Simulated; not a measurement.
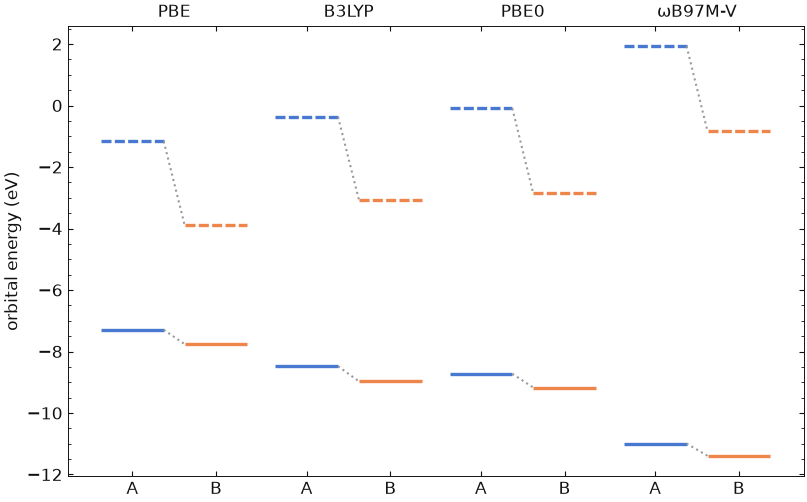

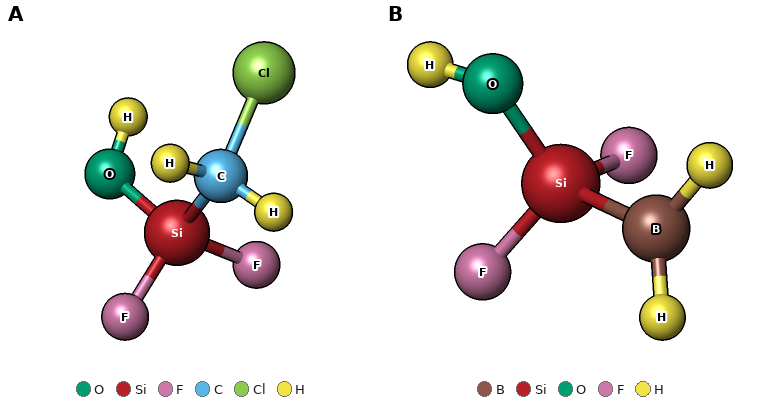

One change: A, CH₃ClF₂OSi (SMILES O[Si](F)(F)CCl), becomes B, BSiH₃OF₂ (SMILES B[Si](O)(F)F). CH₂Cl (bound through C) on Si is replaced by BH₂. HOMO (solid) and LUMO (dashed) computed in def2-TZVPP at PBE0-D4/def2-TZVP geometries, both minima by their frequencies, gas phase. Empty levels above zero depend strongly on the basis.

> What does the change do to HOMO and LUMO?

PBE: the HOMO falls by 0.47 eV, the LUMO falls by 2.73 eV, and the separation goes from 6.13 to 3.87 eV. B3LYP: the HOMO falls by 0.49 eV, the LUMO falls by 2.70 eV, and the separation goes from 8.11 to 5.90 eV. PBE0: the HOMO falls by 0.44 eV, the LUMO falls by 2.76 eV, and the separation goes from 8.63 to 6.31 eV. ωB97M-V: the HOMO falls by 0.40 eV, the LUMO falls by 2.76 eV, and the separation goes from 12.92 to 10.56 eV.

> Do the functionals agree on the effect?

They agree on the direction for both levels; the HOMO shift lies between −0.49 and −0.40 eV and the LUMO shift between −2.76 and −2.70 eV, while the separations themselves differ by up to 6.8 eV between functionals.

Note: one conformer of each flexible molecule.
